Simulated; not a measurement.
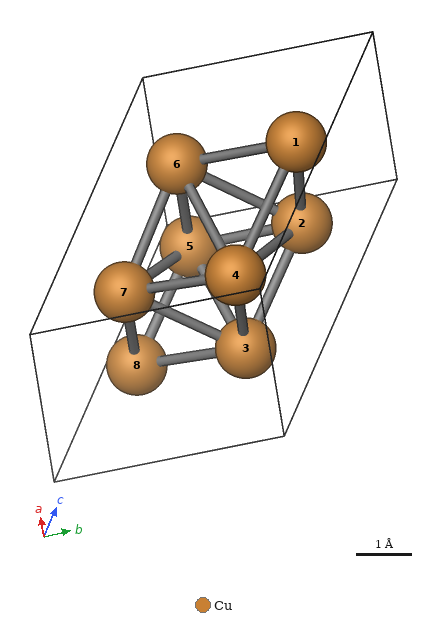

The input geometry (ball-and-stick view of the cell of the calculation, set on other vectors, seen at an oblique angle; atoms are numbered from 1 in the order of the input). An atom can appear more than once, as a periodic image. Near neighbours in the periodic cell (some may lie outside the picture): Cu has 12 Cu at 2.32 to 2.84 Å.

## Geometry relaxation, with input and output: Cu

- system: Cu (P1, 8 atoms in the cell)
- method: DFT PBE, scalar-relativistic, plane waves, PAW

The structure was made by a generator, so it may or may not be a known phase. The run did not end well. Figures and captions count atoms from 1; the log counts them from 0 in places.

## The program's output
```
Engine: dft, x86_64-unknown-linux-gnu
Pseudopotentials: kind: paw
Pseudopotential: Cu, paw, valence charge 19, recommended cutoff 420 eV (normal), Cu.paw
Functional definition: PBE
  parameter kappa = 0.804
  parameter beta = 0.06672455060314922
  exchange = pbe_x(kappa = kappa, mu = beta*pi^2/3)
  correlation = pbe_c(beta = beta)
Crystal: 8 atoms, lattice volume = 95.929 Å³
Basis set: ecut = 420 eV, 1887 PW (Γ), exchange–correlation on 72×72×72 points (8 copies of the dense FFT grid, shifted against one another)
Bands: 92, of which v1, the nominal top of the filled ones, is band 76 counted from 1 (75 counted from 0)
Symmetry: 1 space group operations
Space group: P1 (ITA 1), of the structure as read, at distance tolerance 4.6e-5 Å
k-points: 112 of 216 (time reversal used)
Non-local potential: Cu, projectors of the file, l = 0: 3, l = 1: 2, l = 2: 3, l = 3: 1
PAW form: soft (Blöchl's): semilocal exchange-correlation on the pseudo side does not see the compensation charge
PAW one-centre angular grid: Cu, 590 points (default); XC on 64 Gauss nodes
Initial density: superposition of atomic densities (neutral atoms: chi_scale 0, normalization atom), corrected by the library's trained network
Initial wavefunctions: pseudopotential atomic-orbital guess
Functional: x = pbe(κ = 0.804, μ = 0.2195149727645171), c = pbe(β = 0.06672455060314922)
SCF iter   1: F=—  HF=-53000.827640 eV  |F-HF|=—  |Δ(HF+E_count)|=         —  Δρ=1.17e-3  dr2=4.28e-4  ethr=1.77e-3  ⟨swp⟩=4.8  Hψ=32667  notcnv=0  defer=128
preconditioner: auto → Kerker (q_TF=auto, 2.946 Å⁻¹)  [metal: Δε(μ)=0.020 eV  Ē_g=10.278 eV  σ=0.200 eV  W_gap=0.06  n_scr=50 (ndim 8)  ℏωp=35.6 eV  f_vac=0.000  D(μ)=3.03/eV (n_scr^D=16)]
SCF iter   2: F=—  HF=-53000.828399 eV  |F-HF|=—  |Δ(HF+E_count)|=   7.59e-4  Δρ=6.67e-4  dr2=1.55e-4  ethr=2.81e-7  ⟨swp⟩=3.0  Hψ=24370  notcnv=0  defer=132
SCF iter   3: F=—  HF=-53000.828549 eV  |F-HF|=—  |Δ(HF+E_count)|=   1.50e-4  Δρ=2.19e-4  dr2=2.90e-5  ethr=1.02e-7  ⟨swp⟩=2.0  Hψ=14269  notcnv=0  defer=132
SCF iter   4: F=—  HF=-53000.828549 eV  |F-HF|=—  |Δ(HF+E_count)|=   3.11e-7  Δρ=5.88e-5  dr2=3.19e-6  ethr=1.91e-8  ⟨swp⟩=2.0  Hψ=14704  notcnv=0  defer=132
SCF iter   5: F=—  HF=-53000.828549 eV  |F-HF|=—  |Δ(HF+E_count)|=   5.24e-9  Δρ=2.10e-5  dr2=5.19e-7  ethr=2.10e-9  ⟨swp⟩=2.4  Hψ=13949  notcnv=0  defer=132
SCF iter   6: F=-53000.828548 eV  HF=-53000.828549 eV  |F-HF|=2.98e-8  |Δ(HF+E_count)|=   7.47e-8  Δρ=5.10e-6  dr2=3.08e-8  ethr=6.58e-11  ⟨swp⟩=8.3  Hψ=47834  notcnv=0
SCF 1 converged in 6 iterations: F = -53000.828548 eV  dr2 = 3.08e-8
  greatest PAW one-centre occupation: 1.000 electrons in one spin orbital (limit 2), on the Cu atom at site 1 (counted from 0), in its partial waves of l = 0
relax step   1: F+E_penalty+E_count = -53000.82854850 eV  Δ(F+E_penalty+E_count) = +0.000e0 eV  max|allowed force component| = 1.385e0 eV/Å  Δτ_max = 0.0000 Å  P = +2.904 GPa  Ω = 95.929 Å³  (6 SCF iters, dr2 threshold 1.00e-7 eV, accepted)
Crystal: 8 atoms, lattice volume = 95.291 Å³
Basis set: ecut = 420 eV, 1877 PW (Γ), exchange–correlation on 72×72×72 points (8 copies of the dense FFT grid, shifted against one another)
Initial density: handed on by an earlier stage of this run
Initial wavefunctions: those handed on with the density
iter 1 solved again at ethr=2.33e-5 eV; its pass at ethr=3.10e-3 eV (dr2=3.55e-2 eV) is discarded
SCF iter   1: F=—  HF=-53001.141515 eV  |F-HF|=—  |Δ(HF+E_count)|=         —  Δρ=9.02e-3  dr2=3.53e-2  ethr=2.33e-5  ⟨swp⟩=1.2  Hψ=41902  notcnv=0
preconditioner: auto → Kerker (q_TF=auto, 2.949 Å⁻¹)  [metal: Δε(μ)=0.018 eV  Ē_g=10.311 eV  σ=0.200 eV  W_gap=0.05  n_scr=50 (ndim 8)  ℏωp=35.7 eV  f_vac=0.000  D(μ)=3.07/eV (n_scr^D=16)]
SCF iter   2: F=—  HF=-53001.130920 eV  |F-HF|=—  |Δ(HF+E_count)|=   1.06e-2  Δρ=4.70e-3  dr2=1.06e-2  ethr=2.32e-5  ⟨swp⟩=1.0  Hψ=10304  notcnv=0
SCF iter   3: F=—  HF=-53001.126913 eV  |F-HF|=—  |Δ(HF+E_count)|=   4.01e-3  Δρ=1.80e-3  dr2=2.18e-3  ethr=6.95e-6  ⟨swp⟩=2.1  Hψ=15236  notcnv=0
SCF iter   4: F=—  HF=-53001.126320 eV  |F-HF|=—  |Δ(HF+E_count)|=   5.93e-4  Δρ=4.43e-4  dr2=2.38e-4  ethr=1.44e-6  ⟨swp⟩=2.0  Hψ=14901  notcnv=0
SCF iter   5: F=—  HF=-53001.126276 eV  |F-HF|=—  |Δ(HF+E_count)|=   4.36e-5  Δρ=7.91e-5  dr2=9.43e-6  ethr=1.56e-7  ⟨swp⟩=2.2  Hψ=14480  notcnv=0
SCF iter   6: F=—  HF=-53001.126278 eV  |F-HF|=—  |Δ(HF+E_count)|=   1.84e-6  Δρ=3.84e-5  dr2=2.11e-6  ethr=6.20e-9  ⟨swp⟩=2.0  Hψ=15067  notcnv=0
SCF iter   7: F=—  HF=-53001.126278 eV  |F-HF|=—  |Δ(HF+E_count)|=   4.58e-7  Δρ=3.85e-5  dr2=9.27e-7  ethr=5.26e-10  ⟨swp⟩=5.3  Hψ=42499  notcnv=0
SCF iter   8: F=-53001.126278 eV  HF=-53001.126278 eV  |F-HF|=2.45e-8  |Δ(HF+E_count)|=   1.94e-7  Δρ=6.98e-6  dr2=3.70e-8  ethr=5.26e-10  ⟨swp⟩=5.0  Hψ=38067  notcnv=0
SCF 2 converged in 8 iterations: F = -53001.126278 eV  dr2 = 3.70e-8
relax step   2: F+E_penalty+E_count = -53001.12627756 eV  Δ(F+E_penalty+E_count) = -2.977e-1 eV  max|allowed force component| = 9.051e-1 eV/Å  Δτ_max = 0.0596 Å  P = +2.045 GPa  Ω = 95.291 Å³  energy of the carried Pulay correction = +4.925e-4 eV  (8 SCF iters, dr2 threshold 8.00e-7 eV, accepted)
```

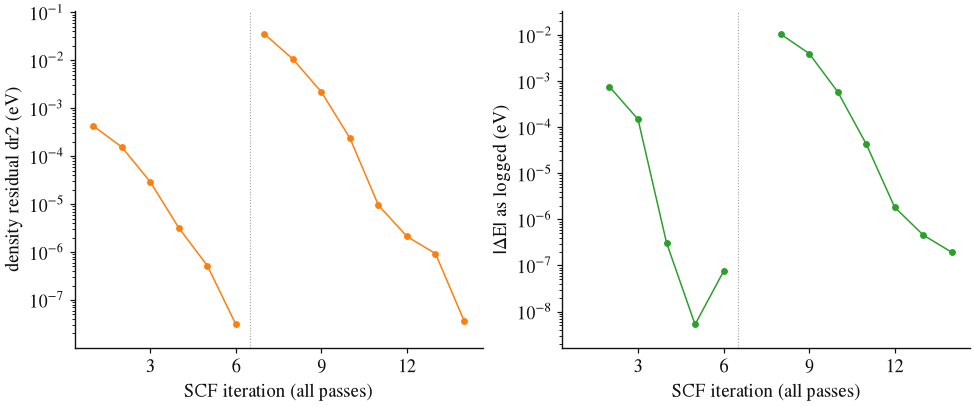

Convergence of the self-consistent field: density residual dr2 and size of the energy change against the SCF iteration. The dotted lines part the SCF passes of the relaxation: geometry steps, rejected trials and re-solves on a re-selected basis. The passes take 6 and 8 iterations.

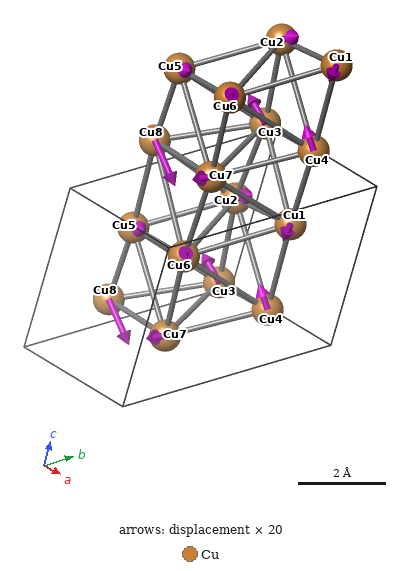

The starting structure with the displacements (without the part carried along by the change of the cell) as pink arrows, magnified 20 times (ball-and-stick view of the cell of the calculation, set on other vectors, repeated 1 × 1 × 2, seen slightly off an axis). The run was cut off at its time limit before the relaxation converged, so the last structure is only a point on the way. Cu8 moves most relative to the cell: 0.059 Å. The drawn cell changes as follows: a 5.016 → 5.025 Å (+0.2 %), b 5.066 → 5.089 Å (+0.5 %), c 5.116 → 5.114 Å (0.0 %), α 60.9° → 60.5°, β 62.8° → 61.9°, γ 62.2° → 61.7°; the volume changes by −0.7 %. Among the contacts that change: Cu6–Cu8 2.819 → 2.715 Å, Cu1–Cu3 2.835 → 2.745 Å, Cu2–Cu4 2.733 → 2.661 Å, Cu7–Cu8 2.318 → 2.381 Å. The space group stays P1 (No. 1). After 1 geometry step the energy has fallen by 0.298 eV per cell of the calculation. Largest force component: 1.4 eV/Å at the start, 0.91 eV/Å at the end. Pressure: 2.90 GPa at the start and 2.04 GPa at the end. (Atoms are counted from 1 in the order of the input.)

```
Crystal: 8 atoms, lattice volume = 95.592 Å³
Basis set: ecut = 420 eV, 1865 PW (Γ), exchange–correlation on 72×72×72 points (8 copies of the dense FFT grid, shifted against one another)
```

## Trajectory as extended XYZ (Å, eV, eV/Å), 2 frames, from step=1 to step=2
```
8
Lattice="-2.6052 4.4002 0.1399 -5.1621 0.0279 0.0297 -2.6133 1.5940 4.2969" Properties=species:S:1:pos:R:3:forces:R:3 step=1 energy=-53000.82855 pressure_GPa=2.90
Cu   -7.7805    4.4453    3.3331   -0.4141   1.0678  -0.1856
Cu   -5.1775    1.6462    1.0858    0.3640  -0.5641   0.8037
Cu   -6.5549    3.7266    1.3486    0.2555   0.3099  -0.7968
Cu   -6.5490    2.3301    3.3487    0.4258  -0.9261  -0.1099
Cu   -3.9285    3.7960    1.1017    0.3127  -0.8755   0.7672
Cu   -3.8486    2.2761    3.2957   -0.2548  -0.0851  -1.1609
Cu   -5.2132    4.3988    3.3793    0.2395   0.9652  -0.7024
Cu   -2.4701    1.4693    0.9731   -0.9287   0.1079   1.3848
8
Lattice="-2.5833 4.4127 0.1029 -5.1423 0.0144 0.0092 -2.5826 1.5693 4.2458" Properties=species:S:1:pos:R:3:forces:R:3 step=2 energy=-53001.12628 pressure_GPa=2.04
Cu   -7.7347    4.4486    3.2572   -0.2724   0.6910  -0.0608
Cu   -5.1443    1.6020    1.0701    0.2273  -0.4123   0.4907
Cu   -6.4967    3.7222    1.2513    0.1939   0.1867  -0.5934
Cu   -6.4832    2.2929    3.2636    0.2982  -0.5802  -0.0892
Cu   -3.8931    3.7749    1.0811    0.2151  -0.5770   0.4894
Cu   -3.8262    2.2580    3.2217   -0.1775  -0.0317  -0.7205
Cu   -5.1655    4.4128    3.2937    0.1596   0.6180  -0.4213
Cu   -2.4891    1.4741    0.9932   -0.6442   0.1055   0.9051
```

The run was set up as follows.

## The input
```yaml
crystal:
  lattice:
    - [-2.6051741921, 4.40024873, 0.1399096271]
    - [-5.1620617435, 0.0278783051, 0.0297066768]
    - [-2.6133411433, 1.593981048, 4.2968658878]
  atoms:
    - { symbol: Cu, position: [0.7350112874, 0.7583538557, 0.7465396571] }
    - { symbol: Cu, position: [0.2830908484, 0.739459708, 0.2383543788] }
    - { symbol: Cu, position: [0.7390359758, 0.7527682301, 0.2845994539] }
    - { symbol: Cu, position: [0.2472466204, 0.7560721209, 0.7660511396] }
    - { symbol: Cu, position: [0.7780131467, 0.2523008425, 0.2293074625] }
    - { symbol: Cu, position: [0.2413538736, 0.2402745402, 0.7574753007] }
    - { symbol: Cu, position: [0.7222988609, 0.2600337695, 0.7611462922] }
    - { symbol: Cu, position: [0.2539493868, 0.2407369332, 0.2165263151] }
basis:
  ecutwfc: 420
kpoints:
  mp_grid: { grid: [6, 6, 6] }
hamiltonian:
  xc: pbe
scf:
  occupations: { method: gaussian, width: 0.2 }
  lower_state_search: "off"
output:
  forces: true
  stress: true
  eigenvalues: true
relax:
  adjacent_minimum: "off"
  f_tol: 0.025
  max_steps: 60
  cell: { stress_tol: 0.25 }
```

Launched with:
```bash
dft run input.yaml --threads 1 --pin off --max-ram 2560MiB --backend cpu --events-out ev --progress --plain --runs-dir out
```

## What the run reported

```json
{"quantity": "outcome", "value": "stopped at the time limit"}
{"quantity": "space group (tolerance 0.01 Å)", "value": "P1 (1)"}
{"quantity": "final cell", "value": "a = 5.114 Å, b = 5.142 Å, c = 5.211 Å, α = 60.14°, β = 58.23°, γ = 59.50°"}
{"quantity": "hardware", "value": "1 thread of Intel Xeon @ 2.50GHz (Skylake/Cascade Lake), 189 GiB of memory available, shared host"}
{"quantity": "wall time", "value": "9.5 min"}
{"quantity": "peak memory", "value": "0.91 GiB"}
```

## What went wrong

The run was cut off by its time limit, so the output is incomplete.
